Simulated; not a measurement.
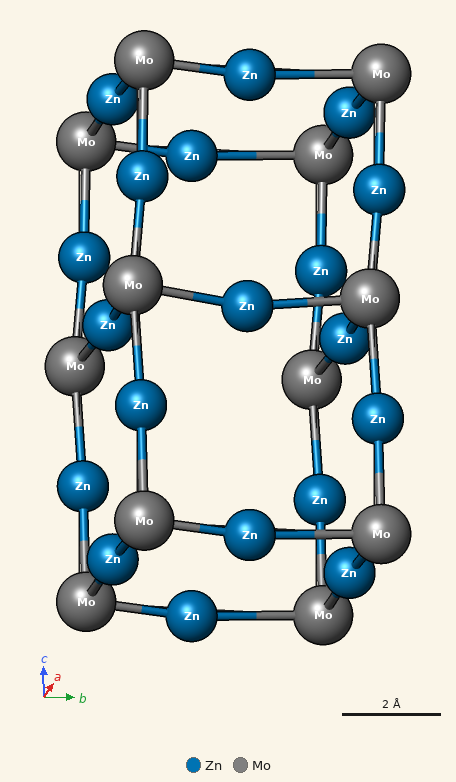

The starting structure (ball-and-stick view of the cell of the calculation, seen at an oblique angle). Near neighbours in the crystal (not all of them lie inside the picture): Zn has 2 Mo at 2.21 to 2.78 Å; Mo has 6 Zn at 2.21 to 2.78 Å.

## Zn₃Mo: geometry relaxation (part 1 of 2)

System: Zn₃Mo (8 atoms in the cell).
Method: DFT PBE, scalar-relativistic, plane waves, PAW.

The structure was made by swapping elements on the sites of another compound; it need not be a known phase. The run did not end well. It belongs to a series of runs on one base structure; here: ReO3 type (Pm-3m, No. 221); cell x2, atoms moved at random (sigma 0.1 Å) and cell strained at random (1.5 %), then relaxed without symmetry.

**Input**
```yaml
crystal:
  lattice:
    - [-0.0007797681, 5.0851039486, 0.0476752244]
    - [0.0458871798, 0.0476752244, 4.9730195747]
    - [10.0184550947, -0.0015595363, 0.0917743596]
  atoms:
    - { symbol: Zn, position: [-0.003149634, 0.0158388329, 0.2528142861] }
    - { symbol: Zn, position: [-0.0015330876, 0.021030051, 0.7500421369] }
    - { symbol: Zn, position: [0.512726424, -0.0038291186, 0.5115938944] }
    - { symbol: Zn, position: [0.5339912801, 0.0093062408, 0.9991747506] }
    - { symbol: Zn, position: [-0.0621135549, 0.4790211668, 0.4921570912] }
    - { symbol: Zn, position: [0.0259438315, 0.4675472183, -0.0210586125] }
    - { symbol: Mo, position: [0.0203968366, 0.0238551673, -0.0017470211] }
    - { symbol: Mo, position: [-0.0262620955, -0.0127695586, 0.5170234745] }
basis:
  ecutwfc: 420
kpoints:
  mp_grid: { grid: [6, 6, 4] }
hamiltonian:
  xc: pbe
scf:
  occupations: { method: gaussian, width: 0.1 }
output:
  forces: true
  stress: true
  eigenvalues: true
relax:
  adjacent_minimum: "off"
  f_tol: 0.015
  max_steps: 120
  cell: { stress_tol: 0.15 }
```

Hardware: 1 thread of Arm Neoverse V2, 24 GiB of memory available, shared host.

Run as:
```bash
dft run input.yaml --threads 1 --pin off --max-ram 2560MiB --backend cpu --events-out ev --progress --plain --runs-dir out
```

**What the program printed**
```
Engine: dft, aarch64-unknown-linux-gnu
Pseudopotentials: kind: paw
Pseudopotential: Zn, paw, valence charge 12, recommended cutoff 420 eV (normal), Zn.paw
Pseudopotential: Mo, paw, valence charge 14, recommended cutoff 420 eV (normal), Mo.paw
Functional definition: PBE
  parameter kappa = 0.804
  parameter beta = 0.06672455060314922
  exchange = pbe_x(kappa = kappa, mu = beta*pi^2/3)
  correlation = pbe_c(beta = beta)
Crystal: 8 atoms, lattice volume = 253.306 Å³
Basis set: ecut = 420 eV, 4973 PW (Γ), exchange–correlation on 72×72×144 points (8 copies of the dense FFT grid, shifted against one another)
Bands: 60, of which v1, the nominal top of the filled ones, is band 50 counted from 1 (49 counted from 0)
Symmetry: 1 space group operations
Space group: P1 (ITA 1), of the structure as read, at distance tolerance 6.3e-5 Å
k-points: 76 of 144 (time reversal used)
Non-local potential: Zn, projectors of the file, l = 0: 2, l = 1: 2, l = 2: 3, l = 3: 1
Non-local potential: Mo, projectors of the file, l = 0: 3, l = 1: 2, l = 2: 2, l = 3: 1
PAW form: soft (Blöchl's): semilocal exchange-correlation on the pseudo side does not see the compensation charge
PAW one-centre angular grid: Zn, 590 points (default); XC on 64 Gauss nodes
PAW one-centre angular grid: Mo, 590 points (default); XC on 64 Gauss nodes
Initial density: superposition of atomic densities (neutral atoms: chi_scale 0, normalization atom), corrected by the library's trained network
Initial wavefunctions: pseudopotential atomic-orbital guess
Functional: x = pbe(κ = 0.804, μ = 0.2195149727645171), c = pbe(β = 0.06672455060314922)
SCF iter   1: F=—  HF=-29814.946939 eV  |F-HF|=—  |Δ(HF+E_count)|=         —  Δρ=1.11e-2  dr2=6.21e-1  ethr=1.77e-3  ⟨swp⟩=6.6  Hψ=16247  notcnv=0  defer=3
preconditioner: auto → LDOS  [metal: Δε(μ)=0.006 eV  Ē_g=7.316 eV  σ=0.100 eV  W_gap=0.03  n_scr=54 (ndim 8)  ℏωp=21.4 eV  f_vac=0.227  D(μ)=14.16/eV (n_scr^D=150)  β→1.0]
SCF iter   2: F=—  HF=-29814.892149 eV  |F-HF|=—  |Δ(HF+E_count)|=   5.48e-2  Δρ=5.79e-3  dr2=1.25e-1  ethr=6.21e-4  ⟨swp⟩=2.0  Hψ=8941  notcnv=0  defer=217
SCF iter   3: F=—  HF=-29814.891259 eV  |F-HF|=—  |Δ(HF+E_count)|=   8.90e-4  Δρ=5.23e-3  dr2=7.85e-2  ethr=1.25e-4  ⟨swp⟩=2.0  Hψ=8534  notcnv=0  defer=217
SCF iter   4: F=—  HF=-29814.875542 eV  |F-HF|=—  |Δ(HF+E_count)|=   1.57e-2  Δρ=2.29e-3  dr2=2.95e-2  ethr=7.85e-5  ⟨swp⟩=2.0  Hψ=7596  notcnv=0  defer=215
SCF iter   5: F=—  HF=-29814.872793 eV  |F-HF|=—  |Δ(HF+E_count)|=   2.75e-3  Δρ=1.41e-3  dr2=6.64e-3  ethr=2.95e-5  ⟨swp⟩=2.0  Hψ=5240  notcnv=0  defer=215
SCF iter   6: F=—  HF=-29814.871789 eV  |F-HF|=—  |Δ(HF+E_count)|=   1.00e-3  Δρ=3.46e-4  dr2=3.92e-4  ethr=6.64e-6  ⟨swp⟩=2.0  Hψ=7457  notcnv=0  defer=215
SCF iter   7: F=—  HF=-29814.871820 eV  |F-HF|=—  |Δ(HF+E_count)|=   3.02e-5  Δρ=2.08e-4  dr2=1.44e-4  ethr=3.92e-7  ⟨swp⟩=2.0  Hψ=7557  notcnv=0  defer=215
SCF iter   8: F=—  HF=-29814.871819 eV  |F-HF|=—  |Δ(HF+E_count)|=   2.25e-7  Δρ=8.79e-5  dr2=2.71e-5  ethr=1.44e-7  ⟨swp⟩=2.0  Hψ=6747  notcnv=0  defer=215
SCF iter   9: F=—  HF=-29814.871930 eV  |F-HF|=—  |Δ(HF+E_count)|=   1.10e-4  Δρ=3.39e-5  dr2=3.45e-6  ethr=2.71e-8  ⟨swp⟩=2.0  Hψ=7563  notcnv=0  defer=215
SCF iter  10: F=—  HF=-29814.871930 eV  |F-HF|=—  |Δ(HF+E_count)|=   3.45e-7  Δρ=1.97e-5  dr2=1.55e-6  ethr=3.45e-9  ⟨swp⟩=2.0  Hψ=7531  notcnv=0  defer=215
SCF iter  11: F=—  HF=-29814.871930 eV  |F-HF|=—  |Δ(HF+E_count)|=   5.62e-8  Δρ=9.49e-6  dr2=2.84e-7  ethr=1.55e-9  ⟨swp⟩=2.1  Hψ=6987  notcnv=0  defer=215
SCF iter  12: F=—  HF=-29814.871930 eV  |F-HF|=—  |Δ(HF+E_count)|=   4.53e-8  Δρ=5.78e-6  dr2=1.21e-7  ethr=1.00e-10  ⟨swp⟩=10.4  Hψ=19453  notcnv=0
SCF iter  13: F=-29814.871930 eV  HF=-29814.871930 eV  |F-HF|=8.48e-9  |Δ(HF+E_count)|=  3.86e-10  Δρ=2.04e-6  dr2=1.74e-8  ethr=1.00e-10  ⟨swp⟩=4.3  Hψ=15821  notcnv=0
SCF 1 converged in 13 iterations: F = -29814.871930 eV  dr2 = 1.74e-8
  greatest PAW one-centre occupation: 0.998 electrons in one spin orbital (limit 2), on the Mo atom at site 7 (counted from 0), in its partial waves of l = 0
relax step   1: F+E_penalty+E_count = -29814.87193005 eV  Δ(F+E_penalty+E_count) = +0.000e0 eV  max|allowed force component| = 4.445e0 eV/Å  Δτ_max = 0.0000 Å  P = +1.543 GPa  Ω = 253.306 Å³  (13 SCF iters, dr2 threshold 1.00e-7 eV, accepted)
Crystal: 8 atoms, lattice volume = 244.527 Å³
Basis set: ecut = 420 eV, 4801 PW (Γ), exchange–correlation on 72×72×144 points (8 copies of the dense FFT grid, shifted against one another)
Initial density: handed on by an earlier stage of this run
Initial wavefunctions: those handed on with the density
iter 1 solved again at ethr=3.15e-4 eV; its pass at ethr=3.10e-3 eV (dr2=3.15e-1 eV) is discarded
SCF iter   1: F=—  HF=-29816.223292 eV  |F-HF|=—  |Δ(HF+E_count)|=         —  Δρ=1.13e-2  dr2=3.22e-1  ethr=3.15e-4  ⟨swp⟩=1.1  Hψ=23813  notcnv=0
preconditioner: auto → LDOS  [metal: Δε(μ)=0.005 eV  Ē_g=7.275 eV  σ=0.100 eV  W_gap=0.03  n_scr=54 (ndim 8)  ℏωp=21.8 eV  f_vac=0.215  D(μ)=11.96/eV (n_scr^D=116)  β→1.0]
SCF iter   2: F=—  HF=-29816.194415 eV  |F-HF|=—  |Δ(HF+E_count)|=   2.89e-2  Δρ=6.57e-3  dr2=1.73e-1  ethr=3.15e-4  ⟨swp⟩=3.1  Hψ=9285  notcnv=0
SCF iter   3: F=—  HF=-29816.158708 eV  |F-HF|=—  |Δ(HF+E_count)|=   3.57e-2  Δρ=2.37e-3  dr2=2.11e-2  ethr=1.73e-4  ⟨swp⟩=2.0  Hψ=9103  notcnv=0  defer=94
SCF iter   4: F=—  HF=-29816.155727 eV  |F-HF|=—  |Δ(HF+E_count)|=   2.98e-3  Δρ=1.36e-3  dr2=5.10e-3  ethr=2.11e-5  ⟨swp⟩=2.0  Hψ=8030  notcnv=0  defer=94
SCF iter   5: F=—  HF=-29816.154900 eV  |F-HF|=—  |Δ(HF+E_count)|=   8.27e-4  Δρ=6.15e-4  dr2=1.37e-3  ethr=5.10e-6  ⟨swp⟩=2.0  Hψ=7293  notcnv=0  defer=94
SCF iter   6: F=—  HF=-29816.154887 eV  |F-HF|=—  |Δ(HF+E_count)|=   1.29e-5  Δρ=3.04e-4  dr2=3.51e-4  ethr=1.37e-6  ⟨swp⟩=2.0  Hψ=7267  notcnv=0  defer=94
SCF iter   7: F=—  HF=-29816.154986 eV  |F-HF|=—  |Δ(HF+E_count)|=   9.85e-5  Δρ=1.10e-4  dr2=4.30e-5  ethr=3.51e-7  ⟨swp⟩=2.1  Hψ=5304  notcnv=0  defer=94
SCF iter   8: F=—  HF=-29816.154989 eV  |F-HF|=—  |Δ(HF+E_count)|=   3.51e-6  Δρ=5.86e-5  dr2=1.09e-5  ethr=4.30e-8  ⟨swp⟩=2.0  Hψ=7513  notcnv=0  defer=94
SCF iter   9: F=—  HF=-29816.154989 eV  |F-HF|=—  |Δ(HF+E_count)|=   1.47e-7  Δρ=2.30e-5  dr2=1.46e-6  ethr=1.09e-8  ⟨swp⟩=2.0  Hψ=7404  notcnv=0  defer=94
SCF iter  10: F=-29816.154989 eV  HF=-29816.154989 eV  |F-HF|=1.45e-7  |Δ(HF+E_count)|=   1.22e-7  Δρ=1.05e-5  dr2=3.14e-7  ethr=8.00e-10  ⟨swp⟩=9.0  Hψ=20539  notcnv=0
SCF 2 converged in 10 iterations: F = -29816.154989 eV  dr2 = 3.14e-7
  greatest PAW one-centre occupation: 0.998 electrons in one spin orbital (limit 2), on the Mo atom at site 6 (counted from 0), in its partial waves of l = 0
relax step   2: F+E_penalty+E_count = -29816.15498889 eV  Δ(F+E_penalty+E_count) = -1.283e0 eV  max|allowed force component| = 1.079e0 eV/Å  Δτ_max = 0.1950 Å  P = +0.515 GPa  Ω = 244.527 Å³  energy of the carried Pulay correction = +2.031e-3 eV  (10 SCF iters, dr2 threshold 8.00e-7 eV, accepted)
Crystal: 8 atoms, lattice volume = 237.519 Å³
Basis set: ecut = 420 eV, 4645 PW (Γ), exchange–correlation on 72×72×144 points (8 copies of the dense FFT grid, shifted against one another)
iter 1 solved again at ethr=7.44e-4 eV; its pass at ethr=3.10e-3 eV (dr2=7.44e-1 eV) is discarded
SCF iter   1: F=—  HF=-29817.247227 eV  |F-HF|=—  |Δ(HF+E_count)|=         —  Δρ=1.51e-2  dr2=7.60e-1  ethr=7.44e-4  ⟨swp⟩=1.0  Hψ=25399  notcnv=0
preconditioner: auto → LDOS  [metal: Δε(μ)=0.009 eV  Ē_g=7.295 eV  σ=0.100 eV  W_gap=0.05  n_scr=54 (ndim 8)  ℏωp=22.1 eV  f_vac=0.207  D(μ)=9.42/eV (n_scr^D=74)  β→1.0]
SCF iter   2: F=—  HF=-29817.193524 eV  |F-HF|=—  |Δ(HF+E_count)|=   5.37e-2  Δρ=1.01e-2  dr2=4.43e-1  ethr=7.44e-4  ⟨swp⟩=3.0  Hψ=9637  notcnv=0
SCF iter   3: F=—  HF=-29817.095708 eV  |F-HF|=—  |Δ(HF+E_count)|=   9.78e-2  Δρ=3.22e-3  dr2=4.02e-2  ethr=4.43e-4  ⟨swp⟩=3.0  Hψ=9725  notcnv=0  defer=96
SCF iter   4: F=—  HF=-29817.088533 eV  |F-HF|=—  |Δ(HF+E_count)|=   7.18e-3  Δρ=1.71e-3  dr2=7.08e-3  ethr=4.02e-5  ⟨swp⟩=2.0  Hψ=8005  notcnv=0  defer=96
SCF iter   5: F=—  HF=-29817.087157 eV  |F-HF|=—  |Δ(HF+E_count)|=   1.38e-3  Δρ=6.40e-4  dr2=1.18e-3  ethr=7.08e-6  ⟨swp⟩=2.0  Hψ=7529  notcnv=0  defer=96
SCF iter   6: F=—  HF=-29817.087339 eV  |F-HF|=—  |Δ(HF+E_count)|=   1.81e-4  Δρ=2.80e-4  dr2=2.58e-4  ethr=1.18e-6  ⟨swp⟩=2.0  Hψ=7044  notcnv=0  defer=96
SCF iter   7: F=—  HF=-29817.087469 eV  |F-HF|=—  |Δ(HF+E_count)|=   1.31e-4  Δρ=9.50e-5  dr2=2.09e-5  ethr=2.58e-7  ⟨swp⟩=2.7  Hψ=7818  notcnv=0  defer=96
SCF iter   8: F=—  HF=-29817.087473 eV  |F-HF|=—  |Δ(HF+E_count)|=   3.71e-6  Δρ=5.45e-5  dr2=5.26e-6  ethr=2.09e-8  ⟨swp⟩=2.0  Hψ=7527  notcnv=0  defer=96
SCF iter   9: F=—  HF=-29817.087473 eV  |F-HF|=—  |Δ(HF+E_count)|=   4.98e-8  Δρ=1.78e-5  dr2=8.82e-7  ethr=5.26e-9  ⟨swp⟩=2.0  Hψ=7145  notcnv=0  defer=96
SCF iter  10: F=-29817.087473 eV  HF=-29817.087474 eV  |F-HF|=1.06e-7  |Δ(HF+E_count)|=   4.10e-7  Δρ=7.71e-6  dr2=2.17e-7  ethr=8.00e-10  ⟨swp⟩=9.9  Hψ=21988  notcnv=0
SCF 3 converged in 10 iterations: F = -29817.087473 eV  dr2 = 2.17e-7
relax step   3: F+E_penalty+E_count = -29817.08747340 eV  Δ(F+E_penalty+E_count) = -9.325e-1 eV  max|allowed force component| = 1.170e0 eV/Å  Δτ_max = 0.2000 Å  P = -0.379 GPa  Ω = 237.519 Å³  energy of the carried Pulay correction = +3.705e-3 eV  (10 SCF iters, dr2 threshold 8.00e-7 eV, accepted)
Crystal: 8 atoms, lattice volume = 225.454 Å³
Basis set: ecut = 420 eV, 4407 PW (Γ), exchange–correlation on 72×72×144 points (8 copies of the dense FFT grid, shifted against one another)
iter 1 solved again at ethr=6.34e-4 eV; its pass at ethr=3.10e-3 eV (dr2=6.34e-1 eV) is discarded
```

The PBE cell relaxation behind this (8 atoms in its input) was stopped at its time limit after 11 min of wall time on one thread of Arm Neoverse V2. The machine was shared, and the program was a development build.
